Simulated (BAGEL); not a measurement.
# C5H12S (neopentyl mercaptan): B3LYP/6-31G(d) (density fitting with cc-pvqz-jkfit, spherical functions)

What is the energy change on altering one bond length of C5H12S (neopentyl mercaptan) at B3LYP/6-31G* (density fitting with cc-pvqz-jkfit, spherical functions)? 

The calculation is run with BAGEL 1.2.2.

2 further runs of the same task are left out: 2 set aside as unsound or not needed. Runs told in other sessions of the task aren't counted.

## (1) The system as given

C5H12S: 18 atoms, total charge 0, spin state singlet. SMILES: `CC(C)(C)CS`. The shape is that of a PBE0-D4/def2-TZVP optimisation. This is one conformer, not always the lowest.

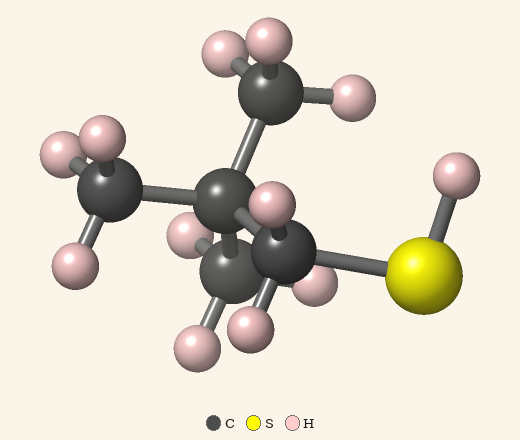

The structure, seen from a chosen angle (carbon dark grey, sulfur yellow, hydrogen pink).

## (2) The energy at B3LYP/6-31G(d) (density fitting with cc-pvqz-jkfit, spherical functions)

Input file calc.json:

```json
{ "bagel": [

{
  "title": "molecule",
  "basis": "6-31gs.json",
  "df_basis": "cc-pvqz-jkfit",
  "angstrom": true,
  "geometry": [
    { "atom": "C", "xyz": [      -0.641340,      -1.304810,      -0.273210 ] },
    { "atom": "C", "xyz": [       0.184780,      -0.042780,      -0.055390 ] },
    { "atom": "C", "xyz": [       1.539990,      -0.420320,       0.540390 ] },
    { "atom": "C", "xyz": [       0.394010,       0.675710,      -1.382910 ] },
    { "atom": "C", "xyz": [      -0.502560,       0.884460,       0.954430 ] },
    { "atom": "S", "xyz": [      -2.147380,       1.510940,       0.521380 ] },
    { "atom": "H", "xyz": [      -0.113250,      -1.998370,      -0.932460 ] },
    { "atom": "H", "xyz": [      -1.602360,      -1.072140,      -0.737440 ] },
    { "atom": "H", "xyz": [      -0.831790,      -1.822090,       0.672290 ] },
    { "atom": "H", "xyz": [       2.152770,       0.467340,       0.721830 ] },
    { "atom": "H", "xyz": [       2.091660,      -1.073650,      -0.140550 ] },
    { "atom": "H", "xyz": [       1.422480,      -0.949480,       1.490460 ] },
    { "atom": "H", "xyz": [       1.018080,       1.564990,      -1.254040 ] },
    { "atom": "H", "xyz": [       0.891910,       0.018290,      -2.100300 ] },
    { "atom": "H", "xyz": [      -0.559640,       0.990310,      -1.811710 ] },
    { "atom": "H", "xyz": [      -0.564710,       0.399610,       1.931530 ] },
    { "atom": "H", "xyz": [       0.100350,       1.787370,       1.087330 ] },
    { "atom": "H", "xyz": [      -2.832970,       0.384650,       0.768360 ] }
  ]
},

{ "title": "ks", "xc_func": "b3lyp", "charge": 0 },

{ "title": "print", "file": "orbitals.molden", "orbitals": true }

]}
```

The basis set 6-31G* is read from a file made from the Basis Set Exchange's data (not shown).

The run is started by

```bash
BAGEL_NUM_THREADS=1 BAGEL calc.json > calc.out
```

The program printed:

```text
* using 1 threads per process

  ===============================================================
  ===============================================================

  *** Geometry ***

  { "atom" : "C", "xyz" : [     -1.211957,     -2.465734,     -0.516292 ] },
  { "atom" : "C", "xyz" : [      0.349184,     -0.080842,     -0.104672 ] },
  { "atom" : "C", "xyz" : [      2.910159,     -0.794290,      1.021189 ] },
  { "atom" : "C", "xyz" : [      0.744571,      1.276907,     -2.613321 ] },
  { "atom" : "C", "xyz" : [     -0.949701,      1.671387,      1.803611 ] },
  { "atom" : "S", "xyz" : [     -4.057960,      2.855263,      0.985265 ] },
  { "atom" : "H", "xyz" : [     -0.214011,     -3.776372,     -1.762094 ] },
  { "atom" : "H", "xyz" : [     -3.028022,     -2.026051,     -1.393560 ] },
  { "atom" : "H", "xyz" : [     -1.571855,     -3.443251,      1.270444 ] },
  { "atom" : "H", "xyz" : [      4.068146,      0.883145,      1.364061 ] },
  { "atom" : "H", "xyz" : [      3.952665,     -2.028904,     -0.265601 ] },
  { "atom" : "H", "xyz" : [      2.688098,     -1.794257,      2.816561 ] },
  { "atom" : "H", "xyz" : [      1.923892,      2.957402,     -2.369792 ] },
  { "atom" : "H", "xyz" : [      1.685466,      0.034563,     -3.968992 ] },
  { "atom" : "H", "xyz" : [     -1.057566,      1.871415,     -3.423636 ] },
  { "atom" : "H", "xyz" : [     -1.067147,      0.755153,      3.650063 ] },
  { "atom" : "H", "xyz" : [      0.189634,      3.377640,      2.054756 ] },
  { "atom" : "H", "xyz" : [     -5.353537,      0.726883,      1.451990 ] },

  Number of auxiliary basis functions:     1290

  Since a DF basis is specified, we compute 2- and 3-index integrals:
    o Being stored without compression. Storage requirement is 0.129 GB

  Number of basis functions:      112
  Number of electrons      :       58

    * METHOD: MOLECULE                             2.89

  *** Kohn-Sham DFT ***

    * Removing 40012 points whose weight is below 1.00e-10
    * Grid points: 228296

  === Nuclear Repulsion ===
   318.5242256657

       - DIIS with orbital gradients will be used.

  === KS iteration (b3lyp / 6-31gs.json) ===
      0       -523.87856503          0.15523356           1.63
      1       -424.51793281          0.15016585           1.63
      2       -456.44487865          0.15267815           1.64
      3       -550.75479107          0.20009779           1.62
      4       -586.12554672          0.06802945           1.56
      5       -595.18165370          0.02647573           1.60
      6       -595.67359152          0.01607583           1.61
      7       -595.93260672          0.00314363           1.61
      8       -595.94393745          0.00137571           1.64
      9       -595.94688072          0.00034733           1.63
     10       -595.94699390          0.00007211           1.62
     11       -595.94699762          0.00003866           1.66
     12       -595.94699903          0.00000932           1.63
     13       -595.94699910          0.00000089           1.62
     14       -595.94699910          0.00000056           1.62
     15       -595.94699910          0.00000010           1.63
     16       -595.94699910          0.00000004           1.62
     17       -595.94699910          0.00000001           1.64
     18       -595.94699911          0.00000000           1.66
    * SCF iteration converged.

    * Permanent dipole moment:
           (   -0.401329,     0.533715,    -0.137307) a.u.

    * METHOD: KS                                  33.23

    * METHOD: PRINT                                0.02

  ===============================================================
```

Run time: 36 s. Hardware: 1 thread of Arm Neoverse V2, shared host; peak memory 1.2 GiB.

## (3) The distorted shape at the same level

Input file calc.json:

```json
{ "bagel" : [

{
  "title" : "molecule",
  "basis" : "6-31gs.json",
  "df_basis" : "cc-pvqz-jkfit",
  "angstrom" : true,
  "geometry" : [
    { "atom" : "C", "xyz" : [       0.181393,       0.046780,      -0.569595 ] },
    { "atom" : "C", "xyz" : [       1.007513,       1.308810,      -0.351775 ] },
    { "atom" : "C", "xyz" : [       2.362723,       0.931270,       0.244005 ] },
    { "atom" : "C", "xyz" : [       1.216743,       2.027300,      -1.679295 ] },
    { "atom" : "C", "xyz" : [       0.320173,       2.236050,       0.658045 ] },
    { "atom" : "S", "xyz" : [      -1.324647,       2.862530,       0.224995 ] },
    { "atom" : "H", "xyz" : [       0.709483,      -0.646780,      -1.228845 ] },
    { "atom" : "H", "xyz" : [      -0.779627,       0.279450,      -1.033825 ] },
    { "atom" : "H", "xyz" : [      -0.009057,      -0.470500,       0.375905 ] },
    { "atom" : "H", "xyz" : [       2.975503,       1.818930,       0.425445 ] },
    { "atom" : "H", "xyz" : [       2.914393,       0.277940,      -0.436935 ] },
    { "atom" : "H", "xyz" : [       2.245213,       0.402110,       1.194075 ] },
    { "atom" : "H", "xyz" : [       1.840813,       2.916580,      -1.550425 ] },
    { "atom" : "H", "xyz" : [       1.714643,       1.369880,      -2.396685 ] },
    { "atom" : "H", "xyz" : [       0.263093,       2.341900,      -2.108095 ] },
    { "atom" : "H", "xyz" : [       0.258023,       1.751200,       1.635145 ] },
    { "atom" : "H", "xyz" : [       0.923083,       3.138960,       0.790945 ] },
    { "atom" : "H", "xyz" : [      -2.832970,       0.384650,       0.768360 ] }
  ]
},

{
  "title" : "ks",
  "xc_func" : "b3lyp"
},

{
  "title" : "print",
  "file" : "orbitals.molden",
  "orbitals" : true
}

]}
```

The basis set 6-31G* is read from a file made from the Basis Set Exchange's data (not shown).

The run is started by

```bash
BAGEL_NUM_THREADS=1 BAGEL calc.json > calc.out
```

The program printed:

```text
* using 1 threads per process

  ===============================================================
  ===============================================================

  *** Geometry ***

  { "atom" : "C", "xyz" : [      0.342783,      0.088401,     -1.076379 ] },
  { "atom" : "C", "xyz" : [      1.903924,      2.473292,     -0.664758 ] },
  { "atom" : "C", "xyz" : [      4.464899,      1.759845,      0.461103 ] },
  { "atom" : "C", "xyz" : [      2.299311,      3.831042,     -3.173408 ] },
  { "atom" : "C", "xyz" : [      0.605039,      4.225522,      1.243525 ] },
  { "atom" : "S", "xyz" : [     -2.503220,      5.409398,      0.425179 ] },
  { "atom" : "H", "xyz" : [      1.340729,     -1.222237,     -2.322181 ] },
  { "atom" : "H", "xyz" : [     -1.473282,      0.528084,     -1.953646 ] },
  { "atom" : "H", "xyz" : [     -0.017115,     -0.889116,      0.710357 ] },
  { "atom" : "H", "xyz" : [      5.622886,      3.437280,      0.803975 ] },
  { "atom" : "H", "xyz" : [      5.507405,      0.525230,     -0.825687 ] },
  { "atom" : "H", "xyz" : [      4.242838,      0.759878,      2.256475 ] },
  { "atom" : "H", "xyz" : [      3.478632,      5.511537,     -2.929879 ] },
  { "atom" : "H", "xyz" : [      3.240206,      2.588698,     -4.529078 ] },
  { "atom" : "H", "xyz" : [      0.497174,      4.425550,     -3.983722 ] },
  { "atom" : "H", "xyz" : [      0.487593,      3.309288,      3.089976 ] },
  { "atom" : "H", "xyz" : [      1.744374,      5.931775,      1.494669 ] },
  { "atom" : "H", "xyz" : [     -5.353537,      0.726883,      1.451990 ] },

  Number of auxiliary basis functions:     1290

  Since a DF basis is specified, we compute 2- and 3-index integrals:
    o Being stored without compression. Storage requirement is 0.129 GB

  Number of basis functions:      112
  Number of electrons      :       58

    * METHOD: MOLECULE                             2.67

  *** Kohn-Sham DFT ***

    * Removing 39113 points whose weight is below 1.00e-10
    * Grid points: 229195

  === Nuclear Repulsion ===
   313.7226329416

       - DIIS with orbital gradients will be used.

  === KS iteration (b3lyp / 6-31gs.json) ===
      0       -525.08037458          0.16959834           1.59
      1       -529.54998433          0.13335651           1.59
      2       -481.85915827          0.17970189           1.60
      3       -560.08259208          0.14189385           1.57
      4       -565.71367149          0.12290024           1.60
      5       -594.83953575          0.02881559           1.61
      6       -594.38478670          0.03465476           1.59
      7       -595.40056173          0.01433478           1.57
      8       -595.45012697          0.00778558           1.58
      9       -595.53929985          0.00903891           1.59
     10       -595.72082128          0.00552814           1.57
     11       -595.67362045          0.00689360           1.59
     12       -595.67265870          0.00684087           1.58
     13       -595.73637866          0.00482534           1.57
     14       -595.78004657          0.00124119           1.58
     15       -595.77771385          0.00164510           1.59
     16       -595.78021711          0.00116531           1.59
     17       -595.78257864          0.00020949           1.54
     18       -595.78256736          0.00019685           1.56
     19       -595.78263886          0.00002216           1.60
     20       -595.78263911          0.00001797           1.57
     21       -595.78263954          0.00000555           1.56
     22       -595.78263958          0.00000266           1.58
     23       -595.78263959          0.00000084           1.58
     24       -595.78263959          0.00000169           1.59
     25       -595.78263959          0.00000058           1.59
     26       -595.78263960          0.00000031           1.60
     27       -595.78263960          0.00000020           1.60
     28       -595.78263960          0.00000009           1.58
     29       -595.78263960          0.00000006           1.59
     30       -595.78263960          0.00000006           1.57
     31       -595.78263960          0.00000003           1.57
     32       -595.78263960          0.00000001           1.58
    * SCF iteration converged.

    * Permanent dipole moment:
           (   -0.740123,     0.218774,    -0.079858) a.u.

    * METHOD: KS                                  54.55

    * METHOD: PRINT                                0.02

  ===============================================================
```

It took 58 s on 1 thread of Arm Neoverse V2, shared host; peak memory 1.2 GiB.

## (4) Summary of results

At B3LYP/6-31G* (density fitting with cc-pvqz-jkfit, spherical functions):

| quantity | value |
| --- | --- |
| first shape: total energy | -595.94700 Eh |
| first shape: dipole moment | 1.73 D |
| first shape: HOMO energy | -6.35 eV |
| first shape: LUMO energy | 0.91 eV |
| first shape: HOMO–LUMO gap | 7.26 eV |
| distorted shape: total energy | -595.78264 Eh |
| distorted shape: dipole moment | 1.97 D |
| distorted shape: HOMO energy | -6.52 eV |
| distorted shape: LUMO energy | -4.85 eV |
| distorted shape: HOMO–LUMO gap | 1.67 eV |
| energy change with the S6–H18 bond stretched from 1.341 to 2.951 Å | 4.472 eV |

What this shows: One bond (distorted shape) is far stretched, which a spin-restricted single reference describes badly; a broken-symmetry solution may lie lower. With the S6–H18 bond stretched from 1.341 to 2.951 Å the energy rises by 4.47 eV (432 kJ/mol). The first shape isn't relaxed at this level, so the change isn't measured from a minimum. A restricted reference can't describe the breaking bond well at this length.
